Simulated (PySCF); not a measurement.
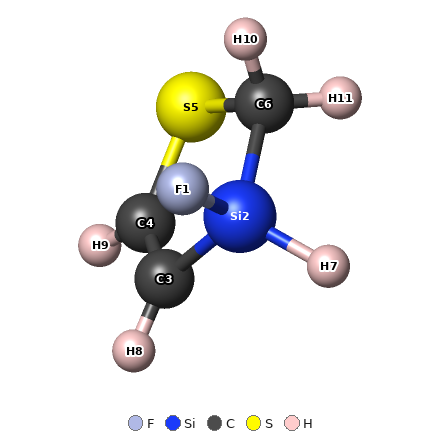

C₃H₅FSSi, SMILES F[Si@H]1C=CSC1. Vertical core-electron binding energies by ΔSCF (PBE, pcX-2 on the ionised atom, pcseg-1 elsewhere, spin-free X2C; PySCF 2.14.0, at a PBE0-D3(BJ)/def2-SVP geometry (no frequency check)), gas phase, against the vacuum level. One atom of each kind was ionised; within a panel, areas follow the number of like atoms and 2j + 1 (2p levels are split by first-order spin-orbit coupling, an approximation), each panel is scaled alone, Gaussians of 1.0 eV full width. Only the regions named are shown. Lines closer than the width merge in the curve.

> Predict the C 1s, S 2p and Si 2p photoelectron lines.

```tsv
level	atoms	binding energy (eV)
C 1s	C4	290.6
C 1s	C6	290.3
C 1s	C3	289.0
S 2p1/2	S5	170.0
S 2p3/2	S5	168.8
Si 2p1/2	Si2	107.5
Si 2p3/2	Si2	106.9
```

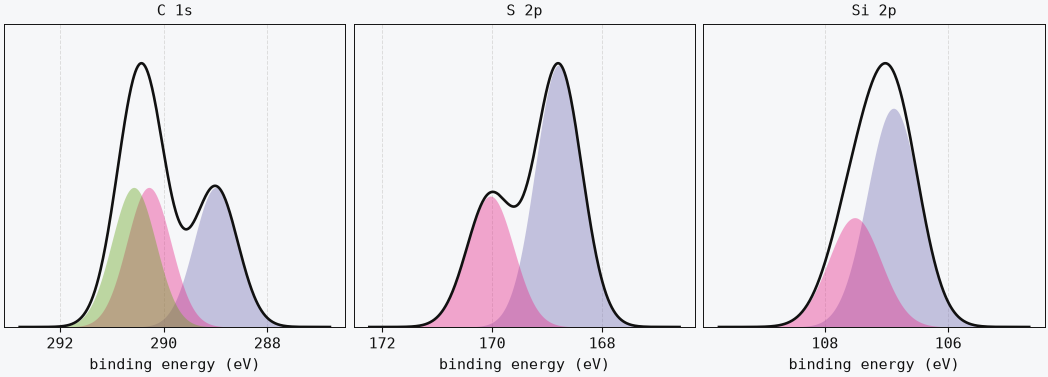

The PySCF run behind this (11 atoms in its input) took 34 s on one thread of Arm Neoverse V1, with a peak memory of 0.56 GiB. The host was shared with other jobs, which can slow a run.
